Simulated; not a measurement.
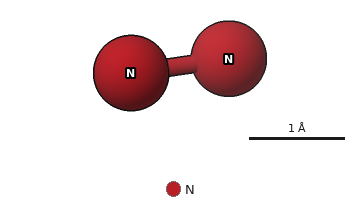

Fig. 1: The structure as given in the input (ball-and-stick view of the molecule without its box, seen at a tilt). Bond lengths as drawn: N–N 1.10 Å.

**Single-point calculation of N**

- system: N (2 atoms in the cell)
- method: DFT, PBEsol, all-electron LAPW, scalar-relativistic, no spin polarisation

Input:
```yaml
crystal:
  lattice:
    - [9.0, 0.0, 0.0]
    - [0.0, 9.2, 0.0]
    - [0.0, 0.0, 10.1]
  atoms:
    - { symbol: "N", position: [0.5, 0.5, 0.4455471194] }
    - { symbol: "N", position: [0.5, 0.5, 0.5544528806] }
kpoints:
  mp_grid: { grid: [1, 1, 1] }
scf:
  occupations: { method: fermi_dirac, width: 0.01 }
hamiltonian:
  xc: pbesol
  pseudopotentials: { kind: all_electron, lapw: { basis_error: 0.0005 } }
output:
  forces: true
  stress: true
  eigenvalues: true
```

Hardware: 4 threads of Arm Neoverse V1, 24 GiB of memory available, shared host.

Launched with:
```bash
dft run input.yaml --threads 4 --pin off --max-ram 10240MiB --backend cpu --events-out ev --progress --plain --runs-dir out
```

What the program printed:
```
LAPW: plane waves up to 16.584 Å⁻¹, error target 5.0e-4 eV per atom; small_component_spin mean_spin; N in spheres of 0.550 Å, 7 of its electrons in bands, Dirac shells [] (how accurate: hamiltonian.pseudopotentials.lapw.basis_error, Limitations)
Engine: dft, aarch64-unknown-linux-gnu
Pseudopotentials: kind: all_electron
Pseudopotential: N, LAPW, valence charge 7, lapw/all_electron/scalar/gaussian/N, Koelling and Harmon's equation, gaussian nucleus
Functional definition: PBEsol
  exchange = pbesol_x
  correlation = pbesol_c
Crystal: 2 atoms, lattice volume = 836.280 Å³
Basis set: ecut = 1047.9097045460862 eV, 64427 PW (Γ), exchange–correlation at level 2
Bands: 11, of which v1, the nominal top of the filled ones, is band 7 counted from 1 (6 counted from 0)
Symmetry: 8 space group operations
Space group: Pmmm (ITA 47), of the structure as read, at distance tolerance 9.4e-5 Å
k-points: 1
Non-local potential: N, projectors of the file, none
Initial density: superposition of atomic densities (neutral atoms: chi_scale 0, normalization atom)
Initial wavefunctions: plane waves of lowest kinetic energy (no species holds an atomic orbital)
Functional: x = pbesol(κ = 0.804, μ = 0.12345679012345678), c = pbesol(β = 0.046)
iter 1 solved again at ethr=1.41e-2 eV; its pass at ethr=1.00e-1 eV (dr2=1.98e0 eV) is discarded
SCF iter   1: F=—  HF=-2970.181256 eV  |F-HF|=—  |Δ(HF+E_count)|=         —  Δρ=2.10e-2  dr2=2.08e0  ethr=1.41e-2  ⟨swp⟩=2.0  Hψ=80  notcnv=0
preconditioner: auto → Resta (q_TF=auto, 1.380 Å⁻¹)  ε∞=1.1  [insulator: Δε(μ)=8.856 eV  Ē_g=11.964 eV  σ=0.010 eV  W_gap=1.00  n_scr=30 (ndim 8)  ℏωp=3.6 eV  f_vac=0.902  D(μ)=0.00/eV (n_scr^D=0)  ε∞_Penn≈1.1  vacuum switching on, ρ_ref=1.0e-2 e/Å³]
iter 2 solved again at ethr=1.05e-3 eV; its pass at ethr=1.41e-2 eV (dr2=1.47e-1 eV) is discarded
SCF iter   2: F=—  HF=-2969.282805 eV  |F-HF|=—  |Δ(HF+E_count)|=   8.98e-1  Δρ=7.44e-3  dr2=1.45e-1  ethr=1.05e-3  ⟨swp⟩=4.0  Hψ=66  notcnv=0
SCF iter   3: F=—  HF=-2969.218015 eV  |F-HF|=—  |Δ(HF+E_count)|=         —  Δρ=2.01e-3  dr2=9.27e-3  ethr=1.04e-3  ⟨swp⟩=3.0  Hψ=29  notcnv=0
the basis was enlarged: its passes take 86.3 KiB over the memory plan, 1 of 1 planned eigensolver slots
SCF iter   4: F=—  HF=-2969.213974 eV  |F-HF|=—  |Δ(HF+E_count)|=   4.04e-3  Δρ=1.34e-4  dr2=8.24e-5  ethr=6.62e-5  ⟨swp⟩=3.0  Hψ=31  notcnv=0
SCF iter   5: F=—  HF=-2969.213933 eV  |F-HF|=—  |Δ(HF+E_count)|=   4.13e-5  Δρ=1.74e-5  dr2=9.77e-7  ethr=5.89e-7  ⟨swp⟩=4.0  Hψ=37  notcnv=0
SCF iter   6: F=—  HF=-2969.213933 eV  |F-HF|=—  |Δ(HF+E_count)|=   4.92e-8  Δρ=5.62e-6  dr2=1.90e-7  ethr=6.98e-9  ⟨swp⟩=3.0  Hψ=31  notcnv=0
SCF iter   7: F=-2969.213933 eV  HF=-2969.213933 eV  |F-HF|=2.98e-10  |Δ(HF+E_count)|=   6.33e-8  Δρ=2.60e-7  dr2=4.95e-10  ethr=1.35e-9  ⟨swp⟩=3.0  Hψ=29  notcnv=0
SCF 1 converged in 7 iterations: F = -2969.213933 eV  dr2 = 4.95e-10
```

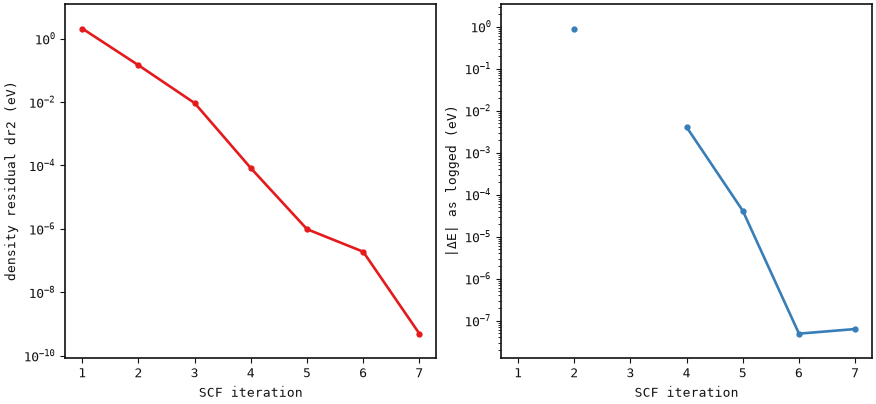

Fig. 2: Convergence of the self-consistent field: density residual dr2 and size of the energy change against the SCF iteration. The residual falls at every step.

```
SCF converged after 7 iterations
Free energy (F): -2969.213933 eV
Harris-Foulkes:  -2969.213933 eV  (|F-HF|=2.98e-10)
Internal energy: -2969.213933 eV  (E = F + TS)
E sigma→0 (E₀):  -2969.213933 eV
Fermi energy:    -5.846005 eV
--- Per-component energies (eV) ---
  E_band       = -1673.985067
  E_kinetic    = 2961.108274
  E_xc         = -357.931985
  E_electrostatic = -5572.390222  (all electrons and nuclei)
  E_smearing   = -0.000000  (= −TS)
  E_closure    = 0.000000  (closes the sum)
  E_atoms      = -2951.984299  (free atoms, spherical and without spin; not in F)
  Σ components = -2969.213933   (vs F -2969.213933, Δ=0.00e0)
  Basis errors (estimates in eV, not in F): energy 3.0e-4 per atom: plane waves 2.8e-4 (1.8e-4 summed), levels above the bands 0.0e0, relativity 6.7e-8, radial functions 1.8e-5, core shells 0.0e0; eigenvalues (radial functions only) 7.8e-7; not estimated: angular momenta, meshes, grids; target (lapw.basis_error) 5.0e-4; muffin-tin radii N 0.550 Å
--- Forces (eV/Å), atoms counted from 1 ---
  atom   1  N     -0.00000000     0.00000000    -0.03686168
  atom   2  N      0.00000000     0.00000000     0.03686168
  max |Σ_I F_I| component: 3.97e-22 eV/Å
--- Stress (GPa, compression-positive) ---
        0.000032      -0.000000      -0.000000
       -0.000000       0.000019       0.000000
       -0.000000       0.000000       0.007758
  P = ⅓ Tr σ = 0.0026 GPa (0.026 kbar)
--- Band table (eV) ---
  k-point 0: bands = ["-381.5904", "-381.5545", "-27.9237", "-13.1896", "-11.3848", "-11.3848", "-9.9647", "-1.7204", "-1.7202", "-0.1203", "1.2434"]
```

Key numbers:

```tsv
quantity	value
outcome	converged
space group (tolerance 0.01 Å)	Pmmm (47)
electrons in bands (core shells apart)	14
free energy	−2969.2139 eV
Fermi energy	−5.846 eV
gap on the k-point mesh	8.24 eV
pressure	0.00 GPa
largest force (length of the vector)	0.037 eV/Å
wall time	16 s (CPU time 58 s)
peak memory	1.9 GiB
```
